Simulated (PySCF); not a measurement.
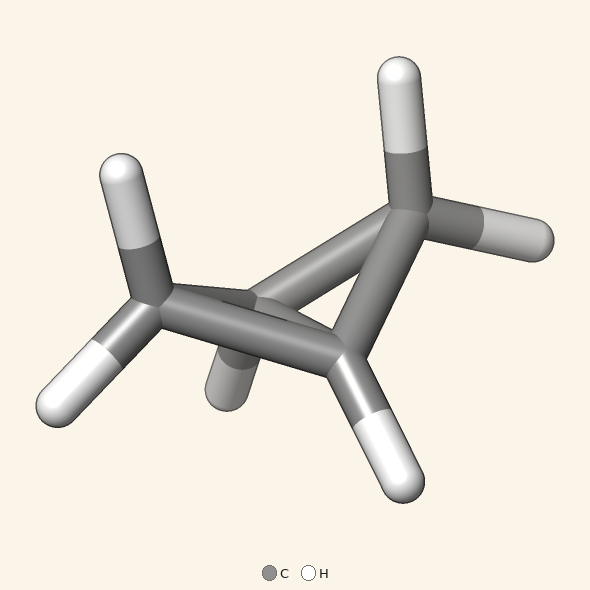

A stick model of a molecule. Every bond is drawn as one stick, whatever its order.

The geometry was computed by an optimisation with PBE0-D3(BJ)/def2-SVP. No frequency run is at hand to confirm it as a minimum.

**What is the molecular formula?**

C₄H₆, 10 atoms: 4 carbon and 6 hydrogen.

**Which point group does it belong to?**

C2v.

**How many bonds of each kind are drawn?**

6 C–H, 5 C–C.

**Give a SMILES string for it.**

C1[C@H]2C[C@@H]12

The parts below concern this one geometry. Atoms keep their numbers from picture to picture.

## Geometry

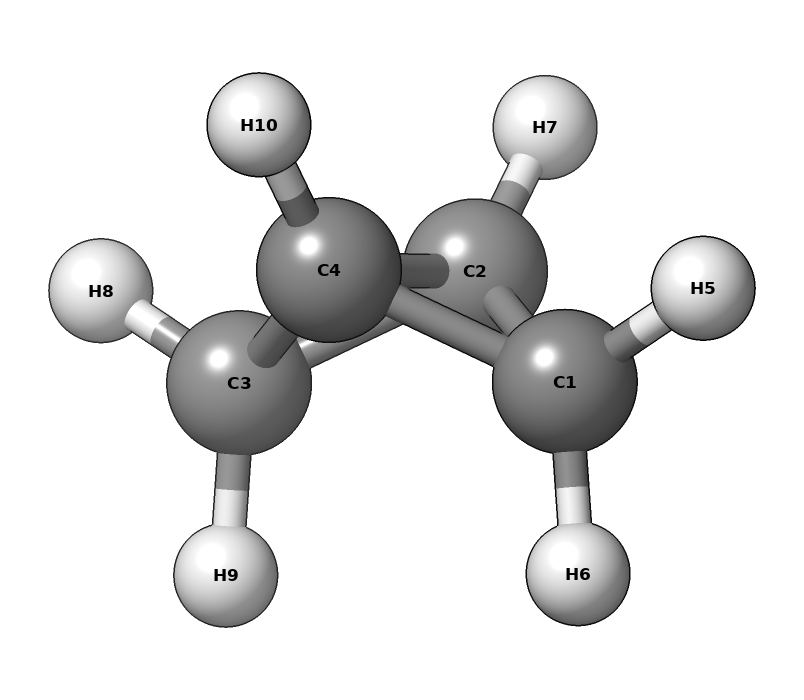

Atoms carry their numbers in the input. No frequency run is at hand to confirm it as a minimum.

Which atoms are bonded, and how long are the bonds?

```tsv
bond	length (Å)	order
C1–C2	1.492	single
C1–C4	1.492	single
C1–H5	1.096	single
C1–H6	1.101	single
C2–C3	1.492	single
C2–C4	1.477	single
C2–H7	1.089	single
C3–C4	1.492	single
C3–H8	1.096	single
C3–H9	1.101	single
C4–H10	1.089	single
```

## Core levels

No frequency run is at hand to confirm it as a minimum. Properties computed with delta-SCF UKS SCAN, pcX-2 on the ionised atom, pcseg-1 elsewhere, spin-free X2C (PySCF 2.14.0).

Give the core-electron binding energies (to vacuum) of C1 1s, C2 1s.

```tsv
atom	level	binding energy (eV)
C1	1s	291.0
C2	1s	290.8
```

## Electronic properties

No frequency run is at hand to confirm it as a minimum. Level of theory: ωB97X-D/def2-SVPD, gas phase (PySCF 2.14.0). Excitations: vertical, linear response.

**What is the dipole moment?**

0.70 D.

**What is the lowest vertical singlet excitation?**

7.34 eV.

**Estimate the LUMO energy (Kohn–Sham orbital).**

2.72 eV.

**Estimate the mean static polarisability.**

43.8 bohr³.

## NMR shielding

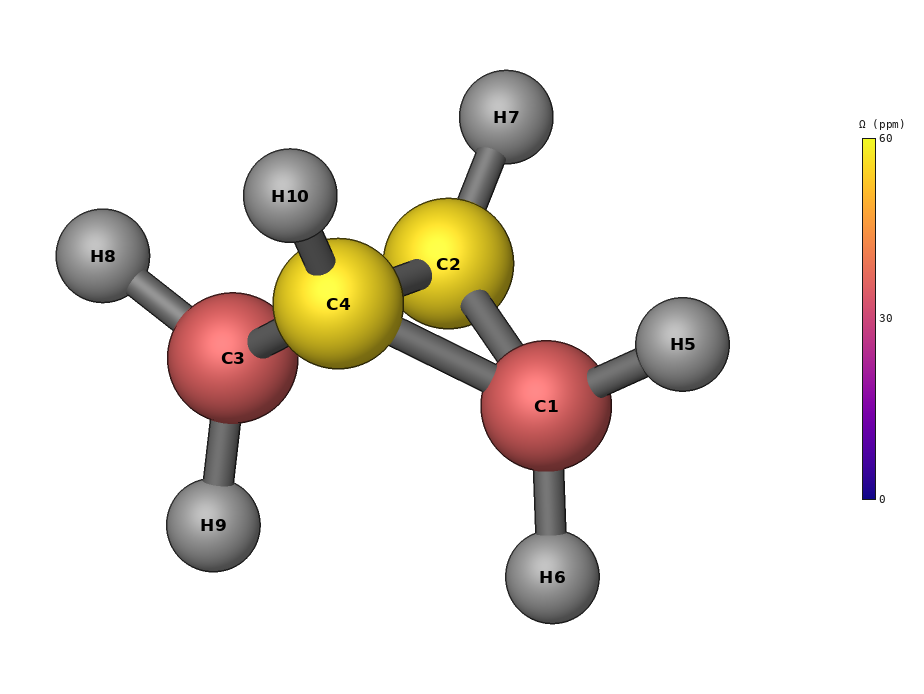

The C atoms are coloured by the span of their shielding tensor. No frequency run is at hand to confirm it as a minimum. Method: GIAO PBE0/pcSseg-1 NMR shielding, non-relativistic, gas phase (PySCF 2.14.0). Principal shieldings σ11 ≤ σ22 ≤ σ33, span Ω = σ33 − σ11, skew κ = 3(σiso − σ22)/Ω.

**Which C atom has the most anisotropic shielding?**

C2, C4, with a span of 56 ppm.

Give the shielding tensors of the C atoms.

```tsv
atom	σ11	σ22	σ33	σiso	Ω	κ
C1, C3	141.2	143.9	177.0	154.0	35.8	0.85
C2, C4	150.2	203.8	206.3	186.8	56.1	−0.91
```

Shieldings and span in ppm.

## Charges

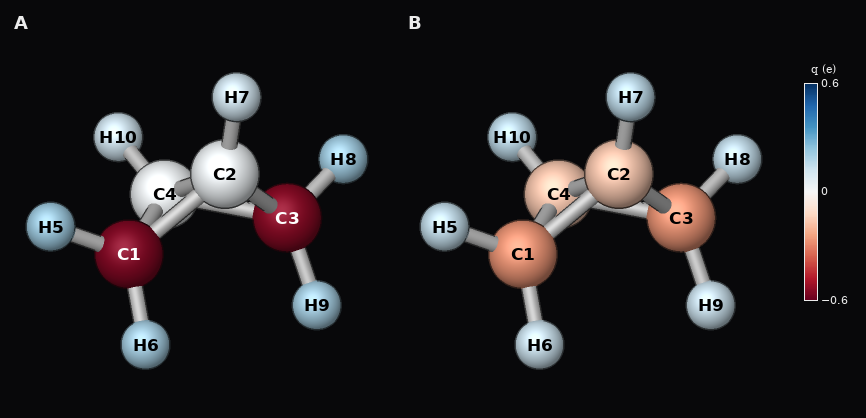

Atomic charges of one calculation by 2 schemes, on one colour scale. No frequency run is at hand to confirm it as a minimum. Method: PBE0/pcSseg-1 (PySCF 2.14.0).

**The schemes are ESP-fitted, IAO. Which panel shows which?**

A ESP-fitted, B IAO.

List the charges (e), one line for each set of equivalent atoms.

| atom | ESP-fitted | IAO |
| --- | --- | --- |
| C1, C3 | −0.55 | −0.27 |
| C2, C4 | 0.03 | −0.16 |
| H5, H8 | 0.21 | 0.14 |
| H6, H9 | 0.20 | 0.13 |
| H7, H10 | 0.11 | 0.15 |

Time and hardware: 4 timed runs behind this (inputs of 10 atoms) needed 3.6 to 11 s of wall time each, on one thread (processor not recorded). Among them: PBE0/pcSseg-1 NMR shielding, 3.6 s; PBE0-D3(BJ)/def2-SVP geometry optimisation, 11 s; TDDFT wB97X-D/def2-SVPD, 11 s. The times give a sense of scale, and aren't a controlled comparison.
